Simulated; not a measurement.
## Run report: Se, single-point calculation

System: Se (2 atoms in the cell).
Method: DFT, LDA, plane waves, PAW.

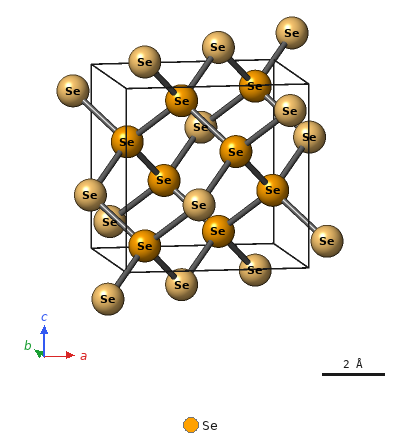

**Figure 1.** The input geometry (ball-and-stick view of the cell 4 times as large as that of the calculation, set on its symmetry axes, seen slightly off an axis; neighbours outside the cell are drawn fainter). An atom can appear more than once, as a periodic image. Near neighbours in the periodic cell (some may lie outside the picture): Se has 4 Se at 2.60 Å.

Input
```yaml
crystal:
  lattice:
    - [0.0, 2.9998511566, 2.9998511566]
    - [2.9998511566, 0.0, 2.9998511566]
    - [2.9998511566, 2.9998511566, 0.0]
  atoms:
    - { symbol: Se, position: [-0.125, -0.125, -0.125], spin: 2.0 }
    - { symbol: Se, position: [0.125, 0.125, 0.125] }
kpoints:
  mp_grid: { grid: [11, 11, 11] }
scf:
  occupations: { method: fermi_dirac, width: 0.08 }
  max_iter: 80
hamiltonian:
  xc: lda
  pseudopotentials: { kind: paw }
output:
  forces: true
  stress: true
  eigenvalues: true
  populations: true
```

Hardware: 1 thread of Arm Neoverse V1, 24 GiB of memory available, shared host.

Run as:
```bash
dft run input.yaml --threads 1 --pin off --max-ram 2048MiB --backend cpu --events-out ev --progress --plain --runs-dir out
```

What the program printed
```
Error: inconsistent input (magnetization.spin_polarized): false but per-atom `spin:`, `per_species`, `initial_magnetization`, `magnetic_field`, or `spin_locking` is set
```

Outcome

- outcome: refused by the program
- space group (tolerance 0.01 Å): Fd-3m (227)

What went wrong

The input was spoiled on purpose: a moment without spin polarisation (`magnetization` and `crystal.atoms[0].spin`). The program refused the input: “inconsistent input (magnetization.spin_polarized): false but per-atom `spin:`, `per_species`, `initial_magnetization`, `magnetic_field`, or `spin_locking` is set”

The run behind this (2 atoms in its input) lasted 0.03 s of wall time on one thread of Arm Neoverse V1. The machine was shared, and the program was a development build.
